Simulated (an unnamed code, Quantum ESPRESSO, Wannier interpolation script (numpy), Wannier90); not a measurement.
**1T MnI2 monolayer: anomalous Hall and Nernst conductivities from Wannier functions**

Wanted: a Wannier model of 1T MnI2 monolayer with spin–orbit coupling, checked against the run, and its Hall response.

Method: PBE with U = 4 eV on Mn, plane waves, spinors with spin–orbit coupling; Wannier interpolation on the unnamed code's states.

**1. The starting structure**

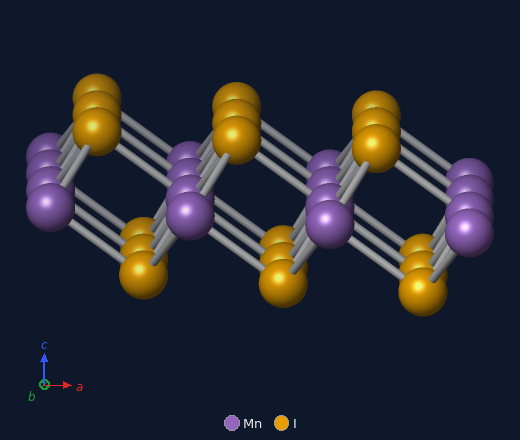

Start, viewed nearly edge on; manganese purple, iodine orange. 3×3×1 cells are drawn. Some periodic images of atoms are drawn too.

The cell holds 3 atoms: 1 Mn and 2 I. Its edges and angles: a = 3.814 Å, b = 3.814 Å, c = 16.210 Å, α = 90.0°, β = 90.0°, γ = 120.0°. own sheet built from covalent radii, 13 A of vacuum; start for a relaxation. Vacuum lies along c.

 

**2. Coarse relaxation**

The built sheet is only a guess, so atoms and in-plane cell are relaxed first, cheaply: no spin–orbit coupling and a coarse mesh. The height of the cell is held.

input.yaml reads:

```yaml
crystal:
  lattice:
    - [3.81416, 0.0, 0.0]
    - [-1.90708, 3.303159, 0.0]
    - [0.0, 0.0, 16.21]
  atoms:
    - { symbol: Mn, position: [0.0, 0.0, 0.5], spin: 4.0 }
    - { symbol: I, position: [0.33333333, 0.66666667, 0.5989564] }
    - { symbol: I, position: [0.66666667, 0.33333333, 0.4010436] }
magnetization:
  spin_polarized: true
kpoints:
  mp_grid: { grid: [5, 5, 1] }
scf:
  occupations: { method: fermi_dirac, width: 0.05 }
  max_iter: 100
  lower_state_search: "off"
hamiltonian:
  xc: pbe
  hubbard:
    sites: [{ species: Mn, l: d, u_eff: 4.0 }]
    projectors: ortho-atomic
  pseudopotentials: { kind: paw, paw: { folder: soft_1 } }
relax:
  adjacent_minimum: "off"
  f_tol: 0.05
  max_steps: 40
  cell: { fix: [c, alpha, beta] }
```

Launch:

```console
$ dft run input.yaml --threads 4 --pin off --max-ram 10240MiB --backend cpu --events-out ev --progress --plain --runs-dir out
```

Numbers of over 12 decimals in the logs are rounded to 6 here.

The log of the run:

```text
Engine: dft, aarch64-unknown-linux-gnu
Pseudopotentials: kind: paw
Pseudopotential: Mn, paw, valence charge 15, recommended cutoff 420 eV (normal), soft_1/Mn.paw
Pseudopotential: I, paw, valence charge 17, recommended cutoff 420 eV (normal), soft_1/I.paw
Functional definition: PBE
  parameter kappa = 0.804
  parameter beta = 0.066725
[...]
F+E_penalty+E_count = -18925.55010866 eV   max|allowed force component| = 1.222e-3 eV/Å   (the final SCF, on the basis selected at the relaxed cell)
  cell:  # Å, volume = 250.5330 Å³
    - [4.224503, 0, 0]
    - [-2.112252, 3.658527, 0]
    - [0, 0, 16.21]
  atoms:
    - { symbol: Mn, position: [0, 0, 0.5] }
    - { symbol: I, position: [0.333333, 0.666667, 0.603336] }
    - { symbol: I, position: [0.666667, 0.333333, 0.396664] }
[key lines of the parts left out:]
SCF converged after 8 iterations
Magnetization: 5.0000 μB (27.0000 up, 22.0000 down)
Free energy (F): -18925.550109 eV
Fermi energy:    0.361191 eV
P = ⅓ Tr σ = 0.0157 GPa (0.157 kbar)
```

Run time: 44 s. Hardware: 4 threads of Arm Neoverse N1, shared host; peak memory 0.59 GiB.

Relaxation path:

```
step  energy less that of the first step (eV)  largest force component (eV/Å)  pressure (GPa)  volume (Å³)
   1                                   0.0000                          1.6572            5.26       204.23
   2                                  -0.5711                          0.0359            1.48       216.08
   3                                  -0.7562                          0.0559            0.55       236.93
   4                                  -0.7799                          0.0255            0.10       246.80
   5                                  -0.7805                          0.0064            0.00       248.73
  6*                                  -0.7918                          0.0047            0.08       248.73
   7                                  -0.7924                          0.0012            0.02       250.53
  8*                                  -0.7925                          0.0012            0.02       250.53
```

Relaxation steps marked * repeat the geometry before them on a plane-wave basis chosen anew for their cell, so energy and pressure can jump there.

Forces are held to the 12 operations that the run works with; a distortion that breaks them can't arise in this run.

```
cell as run  before  after   change
      a (Å)   3.814  4.225  +10.8 %
      b (Å)   3.814  4.225  +10.8 %
```

The atoms that moved most (Å, along periodic axes as changes of fractional coordinates times the final cell, across vacuum about the mean position):

```
atom     dx     dy      dz  length
  I2  0.000  0.000   0.071   0.071
  I3  0.000  0.000  -0.071   0.071
```

Final coordinates:

```xyz
3
Lattice="4.2245 0.0000 0.0000 -2.1123 3.6585 0.0000 0.0000 0.0000 16.2100" Properties=species:S:1:pos:R:3
Mn    0.0000    0.0000    8.1050
I     0.0000    2.4390    9.7801
I     2.1123    1.2195    6.4299
```

**3. Relaxation**

A finer mesh and a tighter force limit carry the relaxation on; a new start also renews the basis for the changed cell.

input.yaml, the sections that differ from step 2:

```yaml
crystal:
  lattice:
    - [4.2245032358, 0.0, 0.0]
    - [-2.1122516179, 3.6585271206, 0.0]
    - [0.0, 0.0, 16.21]
  atoms:
    - { symbol: Mn, position: [0.0, 0.0, 0.5], spin: 4.0 }
    - { symbol: I, position: [0.3333333333, 0.6666666667, 0.6033358349] }
    - { symbol: I, position: [0.6666666667, 0.3333333333, 0.3966641651] }
kpoints:
  mp_grid: { grid: [7, 7, 1] }
relax:
  adjacent_minimum: "off"
  f_tol: 0.01
  max_steps: 60
  cell: { fix: [c, alpha, beta] }
# magnetization, scf, hamiltonian: as in step 2
```

The log of the run:

```text
[...]
Crystal: 3 atoms, lattice volume = 250.533 Å³
Basis set: ecut = 420 eV, 4837 PW (Γ), exchange–correlation on 60×60×240 points (8 copies of the dense FFT grid, shifted against one another)
Bands: 32, of which v1, the nominal top of the filled ones, is band 25 counted from 1 (24 counted from 0)
Symmetry: 12 space group operations
[...]
Occupation matrices written to <dir>
--- Relaxed structure (1 steps of the walk, 1 accepted, 1 SCFs on fresh bases) ---
[...]
cell:  # Å, volume = 250.5330 Å³
    - [4.224503, 0.0, 0.0]
    - [-2.112252, 3.658527, 0.0]
    - [0.0, 0.0, 16.21]
  atoms:
    - { symbol: Mn, position: [0.0, 0.0, 0.500000] }
    - { symbol: I, position: [0.333333, 0.666667, 0.6033358349] }
    - { symbol: I, position: [0.666667, 0.333333, 0.3966641651] }
[key lines of the parts left out:]
SCF converged after 7 iterations
Magnetization: 5.0000 μB (27.0000 up, 22.0000 down)
Free energy (F): -18925.553901 eV
Fermi energy:    0.359311 eV
P = ⅓ Tr σ = 0.0056 GPa (0.056 kbar)
```

Elapsed: 16 s, on 4 threads; peak memory 0.62 GiB.

Little changed from the start: no atom moved by 0.005 Å and no cell edge by 0.1 %.

The relaxations use PAW potentials, the runs below norm-conserving ones.

**4. Self-consistent run**

Without spin–orbit coupling the anomalous Hall conductivity of a collinear magnet vanishes, so the run uses two-component states. It also sets the energy scale for the windows of the Wannier step. With the coupling on, the direction of the moments lowers the symmetry and decides which components may be finite. A path through the zone is solved too, as a test for the model.

Starting order: parallel moments, majority spin along (0.00, 0.00, 1.00).

input.yaml reads:

```yaml
crystal:
  lattice:
    - [4.2245032358, 0.0, 0.0]
    - [-2.1122516179, 3.6585271206, 0.0]
    - [0.0, 0.0, 16.21]
  atoms:
    - { symbol: Mn, position: [0.0, 0.0, 0.5], spin: 4.0, spin_axis: [0.0, 0.0, 1.0] }
    - { symbol: I, position: [0.3333333333, 0.6666666667, 0.6033358349] }
    - { symbol: I, position: [0.6666666667, 0.3333333333, 0.3966641651] }
kpoints:
  mp_grid: { grid: [6, 6, 1] }
  band_path:
    path:
      - [0.0, 0.0, 0.0]
      - [0.5, 0.0, 0.0]
      - [0.3333333333, 0.3333333333, 0.0]
      - [0.0, 0.0, 0.0]
    npoints: 15
scf:
  occupations: { method: fermi_dirac, width: 0.05 }
  n_extra_bands: 9
  max_iter: 120
  lower_state_search: "off"
hamiltonian:
  xc: pbe
  pseudopotentials: { kind: nc_fr }
  hubbard: { sites: [{ species: Mn, l: d, u_eff: 4.0 }] }
magnetization:
  noncollinear: true
  spin_orbit: true
basis:
  ecutwfc: 1040.0
output:
  write_bands: true
  eigenvalues: true
checkpoint:
  write: ck
```

The log of the run:

```text
Warning: basis.ecutwfc = 1040 eV is below the records' recommended 1306.14654 eV, and the density's cutoff is lower with it unless basis.ecutrho_ratio is high enough to keep the records' density cutoff: compare with a run at a higher cutoff
[...]
Crystal: 3 atoms, lattice volume = 250.533 Å³
Basis set: ecut = 1040 eV, 19033 PW (Γ)
Bands: 38, of which v1, the nominal top of the filled ones, is band 29 counted from 1 (28 counted from 0)
Symmetry: 6 space group operations + 6 with time reversal
[...]
k-points: 7 of 36 (time reversal used)
Projection manifold: j_resolved (fully-relativistic pseudo-atomic orbitals)
[...]
Starting moments: Σ|m| = 4 μB on 1 of 3 sites
[...]
SCF iter   1: F=—  HF=-3668.152285 eV  |F-HF|=—  |Δ(HF+E_count)|=         —  Δρ=5.57e-2  dr2=3.16e-1  dr2_m=1.78e0  ethr=1.14e-3  |M|=5.00e0 ∫|m|=5.00e0 μB  |m|>n=8.8e-2 m-floor=8.8e-2 τ_xc=0.0e0 mc-row=8.8e-2  β_m=1.00  ⟨swp⟩=1.0  Hψ=2063  notcnv=0
[...]
spin=Noncollinear: Resta preconditioning applied to the charge; magnetization (m_x, m_y, m_z) channels mix plain (no charge-response kernel on spin).
SCF iter   2: F=—  HF=-3668.770101 eV  |F-HF|=—  |Δ(HF+E_count)|=   6.18e-1  Δρ=8.93e-3  dr2=1.55e-1  dr2_m=1.34e-2  ethr=1.09e-3  |M|=5.00e0 ∫|m|=5.00e0 μB  |m|>n=7.0e-2 m-floor=7.5e-2 τ_xc=8.9e-4 mc-row=7.5e-2 uncertified=70680  β_m=1.00  ⟨swp⟩=3.6  Hψ=593  notcnv=0
[...]
SCF iter   5: F=—  HF=-3668.837008 eV  |F-HF|=—  |Δ(HF+E_count)|=   1.02e-2  Δρ=3.45e-4  dr2=2.10e-4  dr2_m=2.94e-5  ethr=1.11e-5  |M|=5.00e0 ∫|m|=5.00e0 μB  |m|>n=1.5e-2 m-floor=2.1e-2 τ_xc=2.9e-3 mc-row=2.1e-2 uncertified=9806  β_m=0.30  ⟨swp⟩=2.3  Hψ=458  notcnv=0  defer=19
[...]
spin-set hold released at iteration 5 (site moments contracting): the magnetisation degrees of freedom join the quasi-Newton model from the next iteration; the mixer history was flushed
SCF iter   6: F=—  HF=-3668.841297 eV  |F-HF|=—  |Δ(HF+E_count)|=   4.29e-3  Δρ=2.07e-4  dr2=7.58e-5  dr2_m=1.46e-5  ethr=7.23e-7  |M|=5.00e0 ∫|m|=5.00e0 μB  |m|>n=2.9e-2 m-floor=3.0e-2 τ_xc=3.4e-3 mc-row=3.0e-2 uncertified=12170  β_m=0.65  ⟨swp⟩=2.6  Hψ=397  notcnv=0  defer=19
[...]
SCF iter  11: F=-3668.845472 eV  HF=-3668.845472 eV  |F-HF|=2.56e-8  |Δ(HF+E_count)|=   3.07e-7  Δρ=6.34e-6  dr2=2.92e-8  dr2_m=4.79e-8  ethr=1.78e-10  |M|=5.00e0 ∫|m|=5.00e0 μB  |m|>n=0.0e0 m-floor=0.0e0 τ_xc=9.0e-3 mc-row=0.0e0 uncertified=4472  ⟨swp⟩=3.7  Hψ=765  notcnv=0
SCF 1 converged in 11 iterations: F = -3668.845472 eV  dr2 = 2.92e-8
NSCF: frozen V_eff on 46 k-points
SCF converged after 11 iterations
Magnetization: |M| = 4.9984 μB,  M = (+0.0000, +0.0000, +4.9984) μB
Absolute magnetization: 5.0036 μB (∫|m|)
  site 0: m = (+0.0000, +0.0000, +4.6723) μB, |m| = 4.6723 μB  (R = 1.22 Å)
  site 1: m = (+0.0000, -0.0000, +0.0380) μB, |m| = 0.0380 μB  (R = 1.22 Å)
  site 2: m = (+0.0000, +0.0000, +0.0380) μB, |m| = 0.0380 μB  (R = 1.22 Å)
Free energy (F): -3668.845472 eV
[...]
Internal energy: -3668.845472 eV  (E = F + TS)
E sigma→0 (E₀):  -3668.845472 eV
Fermi energy:    -0.158358 eV
[...]
--- Hubbard shell moments (per corrected site; Tr N, ν in electrons; μ in μ_B) ---
  shell 0: Tr N=5.2333  μ_S=(-0.0000, -0.0000, +4.7530)  μ_L=(+0.0000, +0.0000, +0.0187)  μ=(-0.0000, +0.0000, +4.7717)  ν=0.0253 along (-0.000, +0.000, +1.000)
--- Band table (eV; the first three rows and the last of 7) ---
  k-point 0: bands = [... 25 lower, -2.1294, -1.8760, -1.8036, -1.4583, 1.5503, 1.5942, 1.5993, 1.6385, ... 5 higher]
  k-point 1: bands = [... 25 lower, -2.3528, -2.2358, -2.1302, -1.7325, 1.5210, 1.7974, 1.8733, 1.9257, ... 5 higher]
  k-point 2: bands = [... 25 lower, -2.8282, -2.6953, -2.1647, -1.8413, 1.3358, 1.6580, 1.8966, 1.9724, ... 5 higher]
  k-point 6: bands = [... 25 lower, -3.0026, -2.8990, -2.4418, -2.2600, 1.7790, 1.8801, 1.9322, 2.0284, ... 5 higher]
Occupation matrices written to <dir>
```

Elapsed: 2.7 min, on 4 threads; peak memory 3.9 GiB; 10 min of CPU time.

In the SCF lines HF is the Harris–Foulkes energy and dr2 the Hartree energy of the density residual, in eV; the loop may stop once dr2 is under the threshold and the program's other checks hold. Hψ counts applications of the Hamiltonian.

This step gave:

| Quantity | Value |
| --- | --- |
| Fermi energy | -0.1584 eV |
| gap, the smaller of mesh and path | 2.676 eV |
| magnetization | 4.998 μB |

Spin moment about the atom, smooth weight 0.5 Å wide by atom:

```
atom  x (μB)  y (μB)  z (μB)  size
 Mn1    0.00    0.00    4.28  4.28
  I2    0.00    0.00    0.04  0.04
  I3    0.00    0.00    0.04  0.04
```

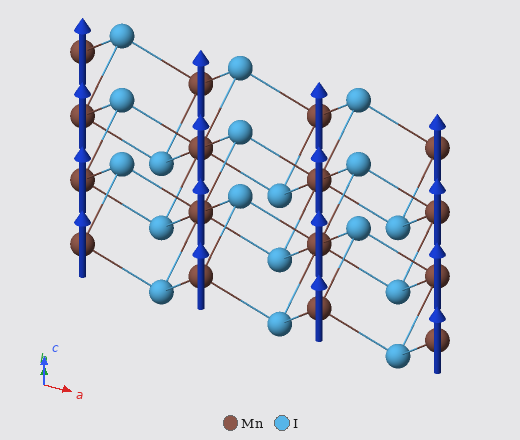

Spin moment about the atom, smooth weight 0.5 Å wide as arrows, the longest 4.28 μB. 3×3×1 cells are drawn. Some periodic images of atoms are drawn too.

The run ends ferromagnetic, in the typed pattern.

The cutoff lies under the one recommended for these potentials, to save time; total energies need not be converged at it.

**5. Topological invariants**

The run restarts from the converged density, follows the filled states over planes of the zone, and reads parities where the symmetry of the state allows it.

input.yaml: that of step 4 with these lines changed.

```diff
@@ -11,9 +11,2 @@
   mp_grid: { grid: [6, 6, 1] }
-  band_path:
-    path:
-      - [0.0, 0.0, 0.0]
-      - [0.5, 0.0, 0.0]
-      - [0.3333333333, 0.3333333333, 0.0]
-      - [0.0, 0.0, 0.0]
-    npoints: 15
 scf:
@@ -32,6 +25,5 @@
   ecutwfc: 1040.0
+checkpoint:
+  read: ck
 output:
-  write_bands: true
-  eigenvalues: true
-checkpoint:
-  write: ck
+  topological_invariants: true
```

The log of the run:

```text
[...]
Crystal: 3 atoms, lattice volume = 250.533 Å³
Basis set: ecut = 1040 eV, 19033 PW (Γ)
Bands: 38, of which v1, the nominal top of the filled ones, is band 29 counted from 1 (28 counted from 0)
Symmetry: 6 space group operations + 6 with time reversal
[...]
k-points: 7 of 36 (time reversal used)
[...]
the run has no time-reversal symmetry; each plane has a Chern number C
  bands 29 and 30 are separated throughout the plane, as estimated from the states at the SCF's k-points
  smallest direct gap kept (no minimum is searched for): 3.0086 eV, known to 7.1e-4 eV, at k = (0.0000, 0.0000, 0.0000) in reciprocal vectors
  plane       C
  k3 = 0      0
[key lines of the parts left out:]
Converged-ψ floor refinement (derivative, response, wavefunction or occupation consumer): ⟨swp⟩=8.4  Hψ=1127  notcnv=0
SCF converged after 3 iterations
Magnetization: |M| = 4.9984 μB,  M = (+0.0000, +0.0000, +4.9984) μB
Free energy (F): -3668.845472 eV
Fermi energy:    -0.158340 eV
```

The job ended after 1.9 min (4 threads; peak memory 3 GiB).

Planes of the zone:

```
normal   place          result
    b3  centre  Chern number 0
```

All planes carry Chern number 0, so the filled bands give no quantised Hall current.

**6. The Wannier set**

Hall sums need up to millions of k-points, far too many to solve directly. Wannier functions carry the Hamiltonian from a coarse mesh to any point. States in the frozen window are kept exactly on the mesh, and the wide outer window gives the s and p orbitals states to project on.

Trial orbitals: Mn 4s, Mn 3d, I 5s and I 5p (28 spinor functions). The windows are counted from -0.12 eV, midway between the highest filled and the lowest empty state of the run before: outer to 10.0 eV above it, frozen to 2.2 eV.

input.yaml: that of step 5 with these lines changed.

```diff
@@ -27,3 +27,12 @@
   read: ck
+  post_process_only: true
 output:
-  topological_invariants: true
+  wannier:
+    kmesh: [4, 4, 1]
+    projections:
+      - { species: Mn, l: s, shell: 4 }
+      - { species: Mn, l: d, shell: 3 }
+      - { species: I, l: s, shell: 5 }
+      - { species: I, l: p, shell: 5 }
+    seedname: w
+    disentanglement: { window: [-14.08, 9.88], frozen_window: [-14.08, 2.04] }
```

The log of the run:

```text
[...]
davidson cushion auto → off  (block headroom 9 ≥ Hubbard manifold empty extent 5; pin scf.eigensolver.cushion to override)
Crystal: 3 atoms, lattice volume = 250.533 Å³
Basis set: ecut = 1040 eV, 19033 PW (Γ)
Bands: 38, of which v1, the nominal top of the filled ones, is band 29 counted from 1 (28 counted from 0)
Symmetry: 6 space group operations + 6 with time reversal
[...]
k-points: 7 of 36 (time reversal used)
Projection manifold: j_resolved (fully-relativistic pseudo-atomic orbitals)
[...]
SCF 1: post-processed at a frozen density
[...]
WARN: eigensolver did not converge (k=0): 2 band(s) unlocked after 20 sweeps at ethr=1.00e-12 eV (storage-precision floor; scheduled 1.00e-12 eV) (lowest unlocked band 36, counted from 0; max residual 7.70e-5 eV among the unlocked bands, 7.70e-5 eV over every band; other slots of this pass that fall short are told together in one closing line; warning suppressed until the next SCF loop or pass starts)
WARN: eigensolver did not converge in 6 slots of this pass, the one above among them; of largest residual over every band (k=4): 2 band(s) unlocked (lowest unlocked band 36, counted from 0; max residual 2.24e-2 eV among the unlocked bands, 2.24e-2 eV over every band); of lowest unlocked band (k=1): band 35
the Wannier pass solved 6 of the 16 points of its mesh, and has the states at the others by symmetry: states obtained by the crystal's operations at points that were solved too leave a residual of 3.44e-13 eV (read by the count's bands and the next), within 1.67e-5 eV
[...]
post-processed at a frozen density (a non-self-consistent diagonalisation pass)
Frozen density: held to its close (this run's Kohn–Sham map moves it by 1.002 times the closing residual that it is held to, a close tighter than 2.5e-8 e/Å³ being held as that figure; up to 4 times is held)
Magnetization: |M| = 4.9984 μB,  M = (+0.0000, -0.0000, +4.9984) μB
Absolute magnetization: 5.0036 μB (∫|m|)
  site 0: m = (+0.0000, +0.0000, +4.6723) μB, |m| = 4.6723 μB  (R = 1.22 Å)
  site 1: m = (+0.0000, -0.0000, +0.0380) μB, |m| = 0.0380 μB  (R = 1.22 Å)
  site 2: m = (+0.0000, +0.0000, +0.0380) μB, |m| = 0.0380 μB  (R = 1.22 Å)
Free energy (F): -3668.845472 eV
[...]
Internal energy: -3668.845472 eV  (E = F + TS)
E sigma→0 (E₀):  -3668.845472 eV
Fermi energy:    -0.158358 eV
[...]
--- Hubbard shell moments (per corrected site; Tr N, ν in electrons; μ in μ_B) ---
  shell 0: Tr N=5.2333  μ_S=(-0.0000, +0.0000, +4.7530)  μ_L=(-0.0000, +0.0000, +0.0187)  μ=(-0.0000, +0.0000, +4.7717)  ν=0.0253 along (-0.000, +0.000, +1.000)
--- Band table (eV; the first three rows and the last of 7) ---
  k-point 0: bands = [... 25 lower, -2.1294, -1.8760, -1.8036, -1.4583, 1.5503, 1.5942, 1.5993, 1.6385, ... 5 higher]
  k-point 1: bands = [... 25 lower, -2.3528, -2.2358, -2.1302, -1.7325, 1.5210, 1.7974, 1.8733, 1.9257, ... 5 higher]
  k-point 2: bands = [... 25 lower, -2.8282, -2.6953, -2.1647, -1.8413, 1.3358, 1.6580, 1.8966, 1.9724, ... 5 higher]
  k-point 6: bands = [... 25 lower, -3.0026, -2.8990, -2.4418, -2.2600, 1.7790, 1.8801, 1.9322, 2.0284, ... 5 higher]
```

Run time: 3.9 min. Hardware: 4 threads; peak memory 3.6 GiB.

The run warns that some states missed the solver's threshold; the test on the path below shows whether that reached the model.

The run wrote the overlaps, projections and energies for the next step.

[end of part 1 of 2]

[Logs and program files are shortened in this print: banners, set-up blocks, solver, clock and traceback lines can be left out without a mark of their own.]

[Logs are printed without paths, hosts, clocks, repeated set-up lines and the standing remarks that a program may print on its own settings, such as how far it seeks lower states.]

[Hosts, paths, dates, database ids (printed as entryN), source tags and the programs' standing remarks are cut or masked in the printed files.]

[Where a cell is said to come from a database of computed structures, the database is the Materials Project.]

[Lattice constants of own cells that a recipe calls measured were typed without a cited source.]

[This study's Quantum ESPRESSO runs used version 7.5.]
